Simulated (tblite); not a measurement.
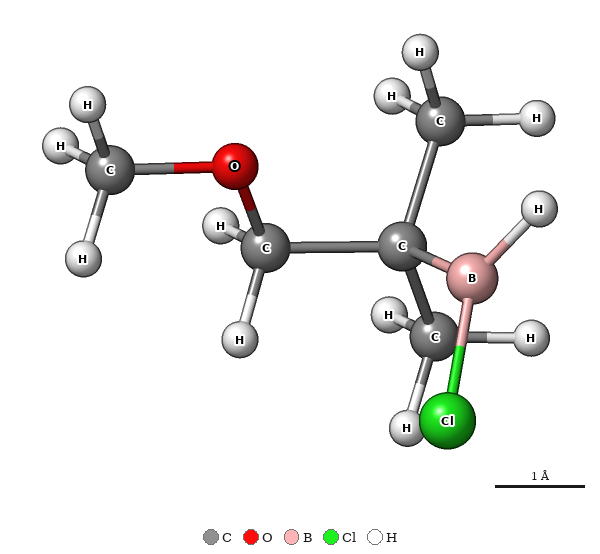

**Figure 1.** The input geometry (ball-and-stick view, seen at a tilt). Bond lengths as drawn: B–C 1.61 Å, B–Cl 1.84 Å, B–H 1.19 Å, C–C 1.53 to 1.56 Å, C–H 1.10 to 1.12 Å and C–O 1.40 to 1.42 Å.

## Geometry relaxation of C5H12BClO (part 1 of 2)

C5H12BClO, SMILES COCC(C)(C)BCl, computed with GFN2-xTB geometry optimisation, gas phase (tblite 0.8.0).

It belongs to a series of runs on one base structure; here: constitutional isomer.

Input
```
{"job": {"kind": "relax", "xc": "GFN2-xTB", "basis": "xTB"}, "charge": 0, "multiplicity": 1}
C      2.815200     0.218100     0.616500
O      1.414500     0.405500     0.782200
C      0.736200    -0.195600    -0.286900
C     -0.800200     0.009400    -0.135900
C     -1.529500    -0.640400    -1.316900
C     -1.285300    -0.674000     1.170400
B     -1.157300     1.579300    -0.080400
Cl    -0.710600     2.706400    -1.469100
H      3.079700    -0.862100     0.604100
H      3.160300     0.722500    -0.304200
H      3.330800     0.683700     1.474100
H      1.048100     0.259400    -1.254200
H      0.939900    -1.283600    -0.323600
H     -2.624700    -0.503600    -1.240600
H     -1.197300    -0.177900    -2.281600
H     -1.321400    -1.728200    -1.357000
H     -0.794500    -0.214400     2.067000
H     -2.383100    -0.576800     1.287600
H     -1.034700    -1.754100     1.168900
H     -1.691400     2.037200     0.876500
```

The first line tells a small driver script what to run in tblite; the rest is the geometry in Å.

Run on 1 CPU thread, shared host.

Run as:
```bash
OMP_NUM_THREADS=1 python <driver script> task.json out
```

The program's output
```
step      E/eV     max force
  0    -726.12087    2.166
  1    -726.28730    1.749
  2    -726.39980    0.662
  3    -726.41838    0.463
  4    -726.43672    0.256
  5    -726.44171    0.224
  6    -726.44868    0.154
  7    -726.45098    0.161
  8    -726.45340    0.121
  9    -726.45501    0.113
 10    -726.45631    0.077
 11    -726.45707    0.065
 12    -726.45773    0.057
 13    -726.45842    0.074
 14    -726.45920    0.081
 15    -726.45998    0.061
 16    -726.46073    0.074
 17    -726.46141    0.062
 18    -726.46195    0.058
 19    -726.46238    0.054
 20    -726.46279    0.052
 21    -726.46325    0.050
 22    -726.46377    0.053
 23    -726.46426    0.045
 24    -726.46468    0.052
 25    -726.46511    0.050
 26    -726.46561    0.067
 27    -726.46614    0.069
 28    -726.46659    0.046
 29    -726.46695    0.044
 30    -726.46729    0.044
 31    -726.46767    0.056
 32    -726.46801    0.046
 33    -726.46826    0.032
 34    -726.46843    0.033
 35    -726.46860    0.035
 36    -726.46882    0.040
 37    -726.46907    0.040
 38    -726.46929    0.037
 39    -726.46949    0.038
 40    -726.46969    0.039
 41    -726.46987    0.037
 42    -726.47003    0.030
 43    -726.47015    0.027
 44    -726.47026    0.033
 45    -726.47038    0.027
 46    -726.47049    0.024
 47    -726.47057    0.020
 48    -726.47063    0.024
 49    -726.47070    0.024
 50    -726.47078    0.021
 51    -726.47087    0.020
 52    -726.47095    0.020
 53    -726.47101    0.023
 54    -726.47107    0.024
 55    -726.47114    0.024
 56    -726.47125    0.026
 57    -726.47138    0.032
 58    -726.47154    0.036
 59    -726.47171    0.029
 60    -726.47190    0.027
 61    -726.47209    0.028
 62    -726.47223    0.024
 63    -726.47233    0.021
 64    -726.47241    0.017
 65    -726.47247    0.018
 66    -726.47253    0.017
 67    -726.47258    0.012
 68    -726.47260    0.010
 69    -726.47262    0.011
 70    -726.47264    0.010
```

Trajectory as extended XYZ (Å, eV, eV/Å), 11 of the 71 frames kept, from step=0 to step=70
```
20
Properties=species:S:1:pos:R:3:forces:R:3 step=0 energy=-726.12087
C     2.8152    0.2181    0.6165    0.0140   0.2100   0.4590
O     1.4145    0.4055    0.7822    0.7870  -0.2530  -0.2000
C     0.7362   -0.1956   -0.2869   -0.8570  -0.0130  -0.4400
C    -0.8002    0.0094   -0.1359   -0.2120   0.3430   0.5590
C    -1.5295   -0.6404   -1.3169   -0.0090  -0.1660  -0.9330
C    -1.2853   -0.6740    1.1704    0.1870  -0.0840   0.5660
B    -1.1573    1.5793   -0.0804    0.5060   0.9430  -0.8650
Cl   -0.7106    2.7064   -1.4691   -0.5270  -1.3600   1.6010
H     3.0797   -0.8621    0.6041   -0.1540   0.4910  -0.1590
H     3.1603    0.7225   -0.3042   -0.0530  -0.3150   0.1760
H     3.3308    0.6837    1.4741   -0.3600  -0.1460  -0.2770
H     1.0481    0.2594   -1.2542    0.0050  -0.2010   0.3150
H     0.9399   -1.2836   -0.3236    0.0850   0.1820   0.0050
H    -2.6247   -0.5036   -1.2406    0.6270  -0.0470   0.0370
H    -1.1973   -0.1779   -2.2816   -0.2790  -0.4440   0.7800
H    -1.3214   -1.7282   -1.3570   -0.0920   0.5990   0.0030
H    -0.7945   -0.2144    2.0670   -0.4130  -0.3810  -0.8810
H    -2.3831   -0.5768    1.2876    0.6920  -0.0110  -0.1230
H    -1.0347   -1.7541    1.1689   -0.1300   0.6120  -0.0640
H    -1.6914    2.0372    0.8765    0.1850   0.0420  -0.5600
20
Properties=species:S:1:pos:R:3:forces:R:3 step=7 energy=-726.45098
C     2.8073    0.2251    0.6212    0.0280  -0.0080  -0.0160
O     1.4218    0.3970    0.7704    0.0180  -0.0210  -0.0840
C     0.7077   -0.1960   -0.2946   -0.0250  -0.0360  -0.0250
C    -0.8077    0.0219   -0.1228   -0.0700  -0.0070   0.0210
C    -1.5215   -0.6343   -1.3223    0.0190   0.0030   0.0220
C    -1.2771   -0.6679    1.1649    0.0130  -0.0460   0.0190
B    -1.1311    1.5861   -0.0770   -0.0360   0.1570   0.0090
Cl   -0.7372    2.5965   -1.3652    0.0730  -0.0610  -0.0610
H     3.0770   -0.8399    0.5870   -0.0340   0.0230   0.0240
H     3.1709    0.6981   -0.3019   -0.0240   0.0120   0.0360
H     3.2902    0.6893    1.4788   -0.0600   0.0180   0.0100
H     1.0394    0.2446   -1.2476   -0.0080  -0.0040  -0.0310
H     0.9279   -1.2750   -0.3283   -0.0020  -0.0390   0.0040
H    -2.5978   -0.5024   -1.2340    0.0150   0.0120   0.0080
H    -1.1984   -0.1935   -2.2616    0.0210   0.0260  -0.0100
H    -1.3123   -1.7015   -1.3517    0.0300  -0.0180   0.0170
H    -0.7960   -0.2181    2.0275    0.0400   0.0070  -0.0050
H    -2.3544   -0.5683    1.2776    0.0220   0.0170  -0.0130
H    -1.0303   -1.7261    1.1457    0.0160  -0.0640  -0.0170
H    -1.6834    2.0751    0.8307   -0.0370   0.0300   0.0920
20
Properties=species:S:1:pos:R:3:forces:R:3 step=14 energy=-726.45920
C     2.8003    0.2275    0.6195    0.0160   0.0100   0.0120
O     1.4139    0.3980    0.7535    0.0320   0.0190  -0.0170
C     0.6994   -0.2002   -0.3050    0.0080   0.0000  -0.0010
C    -0.8121    0.0291   -0.1183   -0.0310  -0.0720   0.0190
C    -1.5189   -0.6287   -1.3175   -0.0220  -0.0090  -0.0350
C    -1.2693   -0.6745    1.1640   -0.0120  -0.0250   0.0610
B    -1.1350    1.5988   -0.0655    0.0410  -0.0110  -0.0230
Cl   -0.7110    2.5701   -1.3743    0.0140   0.0250   0.0100
H     3.0716   -0.8376    0.5953   -0.0220   0.0440   0.0020
H     3.1739    0.7037   -0.2980   -0.0180  -0.0210   0.0330
H     3.2634    0.6977    1.4850   -0.0180   0.0030  -0.0030
H     1.0275    0.2316   -1.2633   -0.0010   0.0050  -0.0240
H     0.9160   -1.2814   -0.3321   -0.0220   0.0010   0.0040
H    -2.5951   -0.5021   -1.2351   -0.0280   0.0040   0.0010
H    -1.1912   -0.1877   -2.2552    0.0040   0.0280  -0.0220
H    -1.3006   -1.6948   -1.3443    0.0040  -0.0010   0.0110
H    -0.7794   -0.2288    2.0237    0.0290  -0.0100   0.0220
H    -2.3447   -0.5700    1.2823   -0.0110   0.0020   0.0230
H    -1.0271   -1.7352    1.1386    0.0140  -0.0010  -0.0370
H    -1.6869    2.0952    0.8437    0.0220   0.0080  -0.0360
20
Properties=species:S:1:pos:R:3:forces:R:3 step=21 energy=-726.46325
C     2.7921    0.2373    0.6239   -0.0100   0.0030  -0.0060
O     1.4040    0.4108    0.7360    0.0190   0.0050   0.0330
C     0.6908   -0.2043   -0.3139    0.0270   0.0080   0.0210
C    -0.8199    0.0253   -0.1151    0.0160  -0.0400  -0.0050
C    -1.5261   -0.6266   -1.3182   -0.0100  -0.0040  -0.0130
C    -1.2634   -0.6848    1.1716    0.0060   0.0060  -0.0110
B    -1.1201    1.5988   -0.0700   -0.0060  -0.0080  -0.0010
Cl   -0.6784    2.5664   -1.3758    0.0260   0.0000  -0.0060
H     3.0608   -0.8279    0.6072   -0.0120   0.0270   0.0150
H     3.1778    0.7071   -0.2909    0.0040  -0.0020   0.0200
H     3.2421    0.7112    1.4955   -0.0270  -0.0090  -0.0390
H     1.0120    0.2194   -1.2787   -0.0020  -0.0130  -0.0040
H     0.9048   -1.2861   -0.3309    0.0200   0.0140   0.0140
H    -2.6035   -0.5034   -1.2413   -0.0060  -0.0060   0.0160
H    -1.1932   -0.1750   -2.2505   -0.0220  -0.0180   0.0040
H    -1.2993   -1.6914   -1.3459   -0.0290   0.0120  -0.0260
H    -0.7556   -0.2522    2.0299    0.0030  -0.0210  -0.0450
H    -2.3370   -0.5762    1.3102    0.0310  -0.0070   0.0030
H    -1.0230   -1.7466    1.1240   -0.0230   0.0370   0.0010
H    -1.6701    2.1088    0.8298   -0.0050   0.0150   0.0300
20
Properties=species:S:1:pos:R:3:forces:R:3 step=28 energy=-726.46659
C     2.7806    0.2512    0.6289   -0.0070   0.0130   0.0200
O     1.3934    0.4291    0.7284   -0.0210   0.0260  -0.0250
C     0.6884   -0.2069   -0.3149   -0.0070  -0.0140  -0.0230
C    -0.8246    0.0165   -0.1208    0.0130   0.0000  -0.0060
C    -1.5412   -0.6279   -1.3234    0.0020   0.0050   0.0130
C    -1.2555   -0.6947    1.1686    0.0060  -0.0060  -0.0200
B    -1.1073    1.5967   -0.0717    0.0120  -0.0230   0.0070
Cl   -0.6297    2.5575   -1.3707    0.0040  -0.0020  -0.0010
H     3.0441   -0.8140    0.6273    0.0110  -0.0100   0.0050
H     3.1819    0.7122   -0.2825   -0.0170   0.0000  -0.0190
H     3.2188    0.7321    1.4997    0.0280   0.0170   0.0290
H     1.0046    0.2023   -1.2871    0.0230   0.0050   0.0020
H     0.9178   -1.2849   -0.3126   -0.0180  -0.0190   0.0000
H    -2.6181   -0.5049   -1.2303    0.0180   0.0110  -0.0070
H    -1.2162   -0.1701   -2.2558   -0.0410  -0.0030   0.0200
H    -1.3214   -1.6937   -1.3690    0.0060   0.0190   0.0200
H    -0.7168   -0.2769    2.0148   -0.0220  -0.0110  -0.0190
H    -2.3234   -0.5768    1.3361    0.0180   0.0280  -0.0070
H    -1.0314   -1.7581    1.1058   -0.0110  -0.0070   0.0060
H    -1.6493    2.1220    0.8260    0.0000  -0.0290   0.0060
20
Properties=species:S:1:pos:R:3:forces:R:3 step=35 energy=-726.46860
C     2.7729    0.2649    0.6359    0.0010   0.0010  -0.0030
O     1.3851    0.4451    0.7184   -0.0170  -0.0170  -0.0060
C     0.6910   -0.2115   -0.3210   -0.0240  -0.0140  -0.0100
C    -0.8217    0.0102   -0.1279   -0.0060   0.0130   0.0000
C    -1.5523   -0.6267   -1.3243    0.0040   0.0030   0.0010
C    -1.2495   -0.7023    1.1611   -0.0020   0.0090   0.0040
B    -1.0934    1.5905   -0.0709    0.0060  -0.0030   0.0040
Cl   -0.5983    2.5496   -1.3645   -0.0080   0.0170   0.0070
H     3.0347   -0.8003    0.6465    0.0110  -0.0250   0.0070
H     3.1773    0.7142   -0.2792    0.0240   0.0130  -0.0220
H     3.2097    0.7513    1.5049   -0.0050   0.0320   0.0120
H     1.0121    0.1880   -1.2959    0.0020  -0.0170   0.0070
H     0.9204   -1.2892   -0.3013    0.0150  -0.0050  -0.0050
H    -2.6277   -0.5013   -1.2183    0.0140  -0.0080   0.0160
H    -1.2448   -0.1648   -2.2598    0.0060  -0.0020   0.0040
H    -1.3323   -1.6918   -1.3739   -0.0040   0.0060  -0.0050
H    -0.6955   -0.2953    2.0014    0.0040  -0.0050   0.0170
H    -2.3118   -0.5630    1.3430   -0.0090   0.0080  -0.0120
H    -1.0451   -1.7697    1.0950   -0.0120   0.0040  -0.0120
H    -1.6361    2.1128    0.8279    0.0000  -0.0100  -0.0040
```

Timing: the GFN2-xTB geometry optimisation behind this (20 atoms in its input) needed 0.88 s on one thread of Arm Neoverse N1, with a peak memory of 0.18 GiB. The machine was shared, so the time is rough.
